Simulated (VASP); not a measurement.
# From one sheet to two: 1T-BiTeI monolayer, part 2 of 9

Aim: relax 1T-BiTeI monolayer, place its levels against the vacuum, then find how two sheets stack and bind.

VASP 6.6.1, plane waves and PAW; the level of theory is named at each step.

So far: Starting point; Relaxing the monolayer.

### Step 2. Relaxing the monolayer (continued)

Level of this step: r2SCAN with rVV10; plane waves and PAW (Bi, Te, I) (VASP).

OUTCAR, selected parts (step 2):

```text
ion  position               nearest neighbor table
   1  0.000  0.000  0.494-   2 3.07   2 3.07   2 3.07   3 3.30   3 3.30   3 3.30
   2  0.333  0.667  0.417-   1 3.07   1 3.07   1 3.07
   3  0.667  0.333  0.589-   1 3.30   1 3.30   1 3.30

  LATTYP: Found a hexagonal cell.
 ALAT       =     4.4200000000
 C/A-ratio  =     4.9773755656

 Subroutine GETGRP returns: Found  6 space group operations
 (whereof  6 operations were pure point group operations)

The static configuration has the point symmetry C_3v.

 Found     12 irreducible k-points:

   k-points           NKPTS =     12   k-points in BZ     NKDIM =     12   number of bands    NBANDS=     15

   dimension x,y,z NGX =    20 NGY =   20 NGZ =  108
   dimension x,y,z NGXF=    40 NGYF=   40 NGZF=  216

   ENCUT  =  350.0 eV  25.72 Ry    5.07 a.u.   6.74  6.74 33.56*2*pi/ulx,y,z

   NELECT =      18.0000    total number of electrons

 k-points in reciprocal lattice and weights: Automatic mesh
   0.00000000  0.00000000  0.00000000       0.012
   0.11111111  0.00000000  0.00000000       0.074
   0.22222222 -0.00000000  0.00000000       0.074
   0.33333333  0.00000000  0.00000000       0.074
   0.44444444 -0.00000000  0.00000000       0.074
   0.11111111  0.11111111  0.00000000       0.074
   0.22222222  0.11111111  0.00000000       0.148
   0.33333333  0.11111111  0.00000000       0.148
   0.44444444  0.11111111  0.00000000       0.074
   0.22222222  0.22222222  0.00000000       0.074
   0.33333333  0.22222222  0.00000000       0.148
   0.33333333  0.33333333  0.00000000       0.025

 dipolmoment           0.000000      0.000000      0.032781 electrons x Angstroem

 average (electrostatic) potential at core
       1 -74.5459       2-101.2950       3-102.9075

 E-fermi :  -2.8970

 k-point     1 :       0.0000    0.0000    0.0000
  band No.  band energies     occupation
    ...
      5      -4.1600      2.00000
      6      -4.1600      2.00000
      7      -3.4931      2.00000
      8      -3.4931      2.00000
      9      -3.4717      2.00000
     10      -1.1486      0.00000
     11      -0.5777      0.00000
     12      -0.5777      0.00000
     13       2.6146      0.00000
     14       3.0333      0.00000
    ...

 k-point     2 :       0.1111    0.0000    0.0000
  band No.  band energies     occupation
    ...
      5      -4.6118      2.00000
      6      -4.3826      2.00000
      7      -3.9968      2.00000
      8      -3.5061      2.00000
      9      -3.0652      2.00000
     10      -0.8535      0.00000
     11      -0.3803      0.00000
     12      -0.3504      0.00000
     13       2.7757      0.00000
     14       3.1289      0.00000
    ...

 k-point     3 :       0.2222   -0.0000    0.0000
  band No.  band energies     occupation
    ...
      5      -5.0869      2.00000
      6      -4.8085      2.00000
      7      -4.2727      2.00000
      8      -3.6033      2.00000
      9      -3.2233      2.00000
     10      -0.6470      0.00000
     11       0.0069      0.00000
     12       0.3926      0.00000
     13       2.8449      0.00000
     14       3.3276      0.00000
    ...

  Total        0.0204723      0.0204723     -0.0076026     -0.0000000      0.0000000      0.0000000
  in kB        0.0907140      0.0907140     -0.0336876     -0.0000000      0.0000000      0.0000000
  external PRESSURE =       0.0492468 kB  Pullay stress =       0.0000000 kB

  energy-cutoff  :      350.00
  volume of cell :      361.58
      direct lattice vectors                 reciprocal lattice vectors
     4.356374948  0.000000000  0.000000000     0.229548653  0.132529976  0.000000000
    -2.178187474  3.772731373  0.000000000    -0.000000000  0.265059953  0.000000000
     0.000000000  0.000000000 22.000000000     0.000000000  0.000000000  0.045454545

 POSITION                                       TOTAL-FORCE (eV/Angst)
 -----------------------------------------------------------------------------------
      2.17819      3.77273     10.88165         0.000000     -0.000000     -0.007139
     -0.00000      2.51515      9.16644        -0.000000      0.000000      0.000942
      2.17819      1.25758     12.95191        -0.000000      0.000000      0.006197
 -----------------------------------------------------------------------------------
    total drift:                                0.000005     -0.000003     -0.002151

  FREE ENERGIE OF THE ION-ELECTRON SYSTEM (eV)
  ---------------------------------------------------
  free  energy   TOTEN  =      -108.8011614661 eV

  energy  without entropy=     -108.8011614661  energy(sigma->0) =     -108.80116147

 reached required accuracy - stopping structural energy minimisation

 vacuum level on the upper side and lower side of the slab         3.205         2.842

 total charge
# of ion       s       p       d       tot
------------------------------------------
    1        1.780   1.491   0.134   3.406
    2        1.392   1.984   0.019   3.396
    3        1.516   2.792   0.013   4.321
--------------------------------------------------
tot          4.689   6.268   0.165  11.122

[... 3 further parts left out ...]
```

CONTCAR:

```
BiTeI
   1.00000000000000
     4.3563749477487903    0.0000000000000000    0.0000000000000000
    -2.1781874738743952    3.7727313731345165    0.0000000000000000
     0.0000000000000000    0.0000000000000000   22.0000000000000000
  Bi              Te              I
     1     1     1
Direct
     1.0000000000000000    1.0000000000000000    0.4946205221482171
     0.3333333332999970    0.6666666667000030    0.4166561564327836
     0.6666666667000030    0.3333333332999970    0.5887233214189992
```

The gap is read on the k-mesh alone, so it is an upper bound where the band edges lie off the mesh. The PAW data sets were made with PBE, which is usual practice but a small mismatch for other functionals. The data set Bi keeps the semicore shell frozen, which is cheaper and a little less accurate. The run keeps the 6 symmetry operations of its start, so it cannot find a distortion of lower symmetry.

Relaxation path:

```
step  energy less that of the first step (eV)  largest force (eV/Å)  pressure (GPa)  volume (Å³)
   1                                   0.0000                0.2314           -0.37       372.22
   2                                  -0.0148                0.1406           -0.04       363.27
   3                                  -0.0150                0.1453            0.00       362.08
   4                                  -0.0150                0.1458            0.01       361.88
   5                                  -0.0159                0.0583            0.01       361.70
   6                                  -0.0161                0.0071            0.00       361.58
```

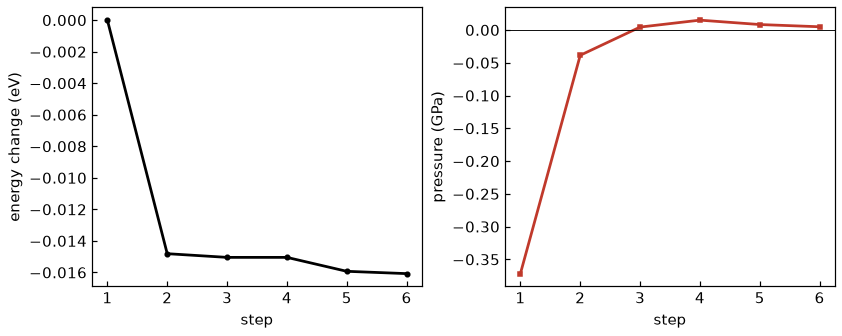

Energy and pressure along the relaxation.

```
cell as run  before  after  change
      a (Å)   4.420  4.356  -1.4 %
      b (Å)   4.420  4.356  -1.4 %
```

The atoms that moved most (Å, along periodic axes as changes of fractional coordinates times the final cell, across vacuum about the mean position):

```csv
atom,dx,dy,dz,length
Bi1,0.000,0.000,0.015,0.015
I3,0.000,0.000,-0.015,0.015
```

Final coordinates:

```xyz
3
Lattice="4.3564 0.0000 0.0000 -2.1782 3.7727 0.0000 0.0000 0.0000 22.0000" Properties=species:S:1:pos:R:3
Bi    0.0000    0.0000   10.8817
Te    0.0000    2.5152    9.1664
I     2.1782    1.2576   12.9519
```

This step gave:

```yaml
electronic_cycles: 60
electrons: 18
free_energy_toten: -108.8012 eV
fermi_energy: -2.897 eV
metallic: no
dipole_moment: 0, 0, 0.03278 e·Å
gap_on_the_k_mesh: 1.879 eV
least_direct_gap_on_the_k_mesh: 2.212 eV
```

The run ended after 6 ionic steps, 0.016 eV below its first step, once forces and stress met EDIFFG = -0.015.

VASP counts the dipole in electrons times Å, so a positive number points the physical dipole along −c.

### Step 3. A second relaxation

The plane waves were chosen for the start cell, so the relaxation is repeated from its end.

File INCAR:

```
SYSTEM = BiTeI
PREC = Normal
ENCUT = 350
EDIFF = 1E-06
NELM = 120
ISMEAR = 0
SIGMA = 0.03
LREAL = .FALSE.
ALGO = Normal
METAGGA = R2SCAN
LUSE_VDW = .TRUE.
IVDW_NL = 2
BPARAM = 11.95
CPARAM = 0.0093
LASPH = .TRUE.
NBANDS = 15
LORBIT = 11
LWAVE = .FALSE.
LCHARG = .FALSE.
KPAR = 4
IBRION = 2
NSW = 30
ISIF = 3
EDIFFG = -0.015
POTIM = 0.4
IDIPOL = 3
LDIPOL = .TRUE.
DIPOL = 0.5 0.5 0.5
LATTICE_CONSTRAINTS = .TRUE. .TRUE. .FALSE.
```

File POSCAR:

```
BiTeI
1.0
    4.3563749477      0.0000000000      0.0000000000
   -2.1781874739      3.7727313731      0.0000000000
    0.0000000000      0.0000000000     22.0000000000
Bi Te I
1 1 1
Direct
    0.0000000000      0.0000000000      0.4946205221
    0.3333333333      0.6666666667      0.4166561564
    0.6666666667      0.3333333333      0.5887233214
```

File KPOINTS:

```
Automatic mesh
0
Gamma
9 9 1
0 0 0
```

PAW data sets: Bi, Te and I (PBE family, release 64).

Started as:

```
$ mpirun -np 4 vasp_std
```

Log:

```text
[banner, memory and clock lines left out]
running    4 mpi-ranks, on    1 nodes
 distrk:  each k-point on    1 cores,    4 groups
 distr:  one band on    1 cores,    1 groups

 POSCAR found type information on POSCAR BiTeI
 POSCAR found :  3 types and       3 ions
 [... a notice as in an earlier step ...]

 [... a notice as in an earlier step ...]

 LDA part: xc-table for (None), standard interpolation
 POSCAR, INCAR and KPOINTS ok, starting setup
 FFT: planning ... GRIDC
 FFT: planning ... GRID_SOFT
 FFT: planning ... GRID
 WAVECAR not read
 entering main loop
       N       E                     dE             d eps       ncg     rms          rms(c)
Total rVV10 correction in eV:      0.8537658    31.6713302
Total rVV10 correction in eV:      0.8537658    31.6713302
Total rVV10 correction in eV:      0.8537658    31.6713302
Total rVV10 correction in eV:      0.8537658    31.6713302
DAV:   1     0.620244453457E+01    0.62024E+01   -0.42001E+03   360   0.592E+02
DAV:   2    -0.999030051678E+02   -0.10611E+03   -0.10119E+03   614   0.123E+02
DAV:   3    -0.111272642168E+03   -0.11370E+02   -0.11317E+02   409   0.507E+01
DAV:   4    -0.111581633294E+03   -0.30899E+00   -0.30884E+00   527   0.103E+01
DAV:   5    -0.111588934767E+03   -0.73015E-02   -0.73014E-02   545   0.162E+00    0.509E+00
Total rVV10 correction in eV:      0.8594004    31.6720225
Total rVV10 correction in eV:      0.8594004    31.6720225
Total rVV10 correction in eV:      0.8594004    31.6720225
Total rVV10 correction in eV:      0.8594004    31.6720225
DAV:   6    -0.108739194350E+03    0.28497E+01   -0.78927E-01   528   0.568E+00    0.436E+00
Total rVV10 correction in eV:      0.8630476    31.6722544
Total rVV10 correction in eV:      0.8630476    31.6722544
Total rVV10 correction in eV:      0.8630476    31.6722544
Total rVV10 correction in eV:      0.8630476    31.6722544
DAV:   7    -0.108788018164E+03   -0.48824E-01   -0.26976E-01   507   0.296E+00    0.175E+00
Total rVV10 correction in eV:      0.8650010    31.6715682
Total rVV10 correction in eV:      0.8650010    31.6715682
Total rVV10 correction in eV:      0.8650010    31.6715682
Total rVV10 correction in eV:      0.8650010    31.6715682
DAV:   8    -0.108799662404E+03   -0.11644E-01   -0.57651E-02   388   0.155E+00    0.669E-01
Total rVV10 correction in eV:      0.8653178    31.6715684
Total rVV10 correction in eV:      0.8653178    31.6715684
Total rVV10 correction in eV:      0.8653178    31.6715684
Total rVV10 correction in eV:      0.8653178    31.6715684
Total rVV10 correction in eV:      0.8662359    31.6714544
Total rVV10 correction in eV:      0.8662359    31.6714544
Total rVV10 correction in eV:      0.8662359    31.6714544
Total rVV10 correction in eV:      0.8662359    31.6714544
DAV:  10    -0.108800290699E+03   -0.28340E-03   -0.12643E-03   437   0.238E-01    0.150E-01
Total rVV10 correction in eV:      0.8662617    31.6713999
Total rVV10 correction in eV:      0.8662617    31.6713999
Total rVV10 correction in eV:      0.8662617    31.6713999
Total rVV10 correction in eV:      0.8662617    31.6713999
DAV:  11    -0.108800338078E+03   -0.47379E-04   -0.26949E-04   423   0.886E-02    0.455E-02
Total rVV10 correction in eV:      0.8663587    31.6713736
Total rVV10 correction in eV:      0.8663587    31.6713736
Total rVV10 correction in eV:      0.8663587    31.6713736
Total rVV10 correction in eV:      0.8663587    31.6713736
DAV:  12    -0.108800393991E+03   -0.55912E-04   -0.35195E-05   504   0.408E-02    0.225E-02
Total rVV10 correction in eV:      0.8664772    31.6713414
Total rVV10 correction in eV:      0.8664772    31.6713414
Total rVV10 correction in eV:      0.8664772    31.6713414
Total rVV10 correction in eV:      0.8664772    31.6713414
DAV:  13    -0.108800471750E+03   -0.77760E-04   -0.15694E-05   472   0.267E-02    0.675E-03
Total rVV10 correction in eV:      0.8665245    31.6713281
Total rVV10 correction in eV:      0.8665245    31.6713281
Total rVV10 correction in eV:      0.8665245    31.6713281
Total rVV10 correction in eV:      0.8665245    31.6713281
DAV:  14    -0.108800520750E+03   -0.48999E-04   -0.33621E-06   493   0.127E-02    0.237E-03
Total rVV10 correction in eV:      0.8665384    31.6713239
Total rVV10 correction in eV:      0.8665384    31.6713239
Total rVV10 correction in eV:      0.8665384    31.6713239
Total rVV10 correction in eV:      0.8665384    31.6713239
DAV:  15    -0.108800546297E+03   -0.25547E-04   -0.55555E-07   390   0.605E-03    0.183E-03
Total rVV10 correction in eV:      0.8665508    31.6713214
Total rVV10 correction in eV:      0.8665508    31.6713214
Total rVV10 correction in eV:      0.8665508    31.6713214
Total rVV10 correction in eV:      0.8665508    31.6713214
DAV:  16    -0.108800594466E+03   -0.48168E-04   -0.11091E-06   409   0.776E-03    0.118E-03
Total rVV10 correction in eV:      0.8665435    31.6713211
Total rVV10 correction in eV:      0.8665435    31.6713211
Total rVV10 correction in eV:      0.8665435    31.6713211
Total rVV10 correction in eV:      0.8665435    31.6713211
DAV:  17    -0.108800642684E+03   -0.48218E-04   -0.16320E-06   443   0.782E-03    0.165E-03
Total rVV10 correction in eV:      0.8665314    31.6713225
Total rVV10 correction in eV:      0.8665314    31.6713225
Total rVV10 correction in eV:      0.8665314    31.6713225
Total rVV10 correction in eV:      0.8665314    31.6713225
DAV:  18    -0.108800649326E+03   -0.66419E-05   -0.25863E-07   404   0.432E-03    0.131E-03
Total rVV10 correction in eV:      0.8665287    31.6713244
Total rVV10 correction in eV:      0.8665287    31.6713244
Total rVV10 correction in eV:      0.8665287    31.6713244
Total rVV10 correction in eV:      0.8665287    31.6713244
DAV:  19    -0.108800650003E+03   -0.67715E-06   -0.48536E-08   376   0.201E-03
Total rVV10 correction in eV:      0.8665182    31.6713271
Total rVV10 correction in eV:      0.8665182    31.6713271
Total rVV10 correction in eV:      0.8665182    31.6713271
Total rVV10 correction in eV:      0.8665182    31.6713271
Total rVV10 correction in eV:      0.8665224    31.6713261
Total rVV10 correction in eV:      0.8665224    31.6713261
Total rVV10 correction in eV:      0.8665224    31.6713261
Total rVV10 correction in eV:      0.8665224    31.6713261
   1 F= -.10880065E+03 E0= -.10880065E+03  d E =-.108801E+03
 curvature:   0.00 expect dE= 0.000E+00 dE for cont linesearch  0.000E+00
 trial: gam= 0.00000 g(F)=  0.335E-05 g(S)=  0.999E-05 ort = 0.000E+00 (trialstep = 0.100E+01)
 search vector abs. value=  0.133E-04
 reached required accuracy - stopping structural energy minimisation
```

Elapsed: 53 s, on 4 MPI ranks of Intel Xeon 6975P-C (Granite Rapids), shared host; peak memory 1.6 GiB; 3.5 min of CPU time.

OUTCAR, selected parts (step 3):

```text
  LATTYP: Found a hexagonal cell.
 ALAT       =     4.3563749477
 C/A-ratio  =     5.0500703599

The static configuration has the point symmetry C_3v.

 Found     12 irreducible k-points:

   ENCUT  =  350.0 eV  25.72 Ry    5.07 a.u.   6.65  6.65 33.56*2*pi/ulx,y,z

   NELECT =      18.0000    total number of electrons

 dipolmoment           0.000000      0.000000      0.032740 electrons x Angstroem

 E-fermi :  -2.8952

 k-point     1 :       0.0000    0.0000    0.0000
  band No.  band energies     occupation
    ...
      5      -4.1600      2.00000
      6      -4.1600      2.00000
      7      -3.4931      2.00000
      8      -3.4931      2.00000
      9      -3.4717      2.00000
     10      -1.1485      0.00000
     11      -0.5777      0.00000
     12      -0.5777      0.00000
     13       2.6166      0.00000
     14       3.0397      0.00000
    ...

 k-point     2 :       0.1111    0.0000    0.0000
  band No.  band energies     occupation
    ...
      5      -4.6118      2.00000
      6      -4.3826      2.00000
      7      -3.9968      2.00000
      8      -3.5061      2.00000
      9      -3.0652      2.00000
     10      -0.8535      0.00000
     11      -0.3803      0.00000
     12      -0.3504      0.00000
     13       2.7776      0.00000
     14       3.1333      0.00000
    ...

  Total        0.0197048      0.0197048     -0.0082705     -0.0000000      0.0000000     -0.0000000
  in kB        0.0873130      0.0873130     -0.0366471     -0.0000000      0.0000000     -0.0000000
  external PRESSURE =       0.0459929 kB  Pullay stress =       0.0000000 kB

  energy-cutoff  :      350.00
  volume of cell :      361.58
      direct lattice vectors                 reciprocal lattice vectors
     4.356374948  0.000000000  0.000000000     0.229548653  0.132529976  0.000000000
    -2.178187474  3.772731373  0.000000000     0.000000000  0.265059953  0.000000000
     0.000000000  0.000000000 22.000000000     0.000000000  0.000000000  0.045454545

 POSITION                                       TOTAL-FORCE (eV/Angst)
 -----------------------------------------------------------------------------------
      0.00000      0.00000     10.88165        -0.000000      0.000000     -0.006989
     -0.00000      2.51515      9.16644         0.000000      0.000000      0.000900
      2.17819      1.25758     12.95191         0.000000     -0.000000      0.006089
 -----------------------------------------------------------------------------------
    total drift:                                0.000007     -0.000002     -0.002381

  FREE ENERGIE OF THE ION-ELECTRON SYSTEM (eV)
  ---------------------------------------------------
  free  energy   TOTEN  =      -108.8006500027 eV

  energy  without entropy=     -108.8006500027  energy(sigma->0) =     -108.80065000

 vacuum level on the upper side and lower side of the slab         3.174         2.810

 total charge
# of ion       s       p       d       tot
------------------------------------------
    1        1.780   1.491   0.134   3.406
    2        1.393   1.984   0.019   3.396
    3        1.516   2.792   0.013   4.321
--------------------------------------------------
tot          4.689   6.268   0.165  11.123

[... 4 parts as in an earlier step ...]

[... 7 further parts left out ...]
```

CONTCAR:

```
BiTeI
   1.00000000000000
     4.3563749477000000    0.0000000000000000    0.0000000000000000
    -2.1781874739000000    3.7727313731000001    0.0000000000000000
     0.0000000000000000    0.0000000000000000   22.0000000000000000
  Bi              Te              I
     1     1     1
Direct
     0.0000000000000000    0.0000000000000000    0.4946205221000000
     0.3333333332999970    0.6666666667000030    0.4166561564000020
     0.6666666667000030    0.3333333332999970    0.5887233214000034
```

Little changed from the start: no atom moved by 0.005 Å and no cell edge by 0.1 %.

Numbers from this step:

```
electronic cycles   : 19
free energy (TOTEN) : -108.8007 eV
Fermi energy        : -2.895 eV
dipole moment       : 0, 0, 0.03274 e·Å
gap on the k-mesh   : 1.880 eV
```

The start already met the threshold, so nothing moved.

(Continued in part 3 of 9.)

[Lines on the potential files, build, host, timing and source positions are cut from VASP's logs without a mark.]

[Logs are printed without paths, hosts, clocks, repeated set-up lines and the standing remarks that a program may print on its own settings, such as how far it seeks lower states.]

[Hosts, paths, dates, database ids (printed as entryN), source tags and the programs' standing remarks are cut or masked in the printed files.]

[Runs that stopped without an error message from VASP are left out.]

[In band tables of VASP the shares of atoms and orbitals are scaled to a sum of 1 inside the atoms' spheres.]
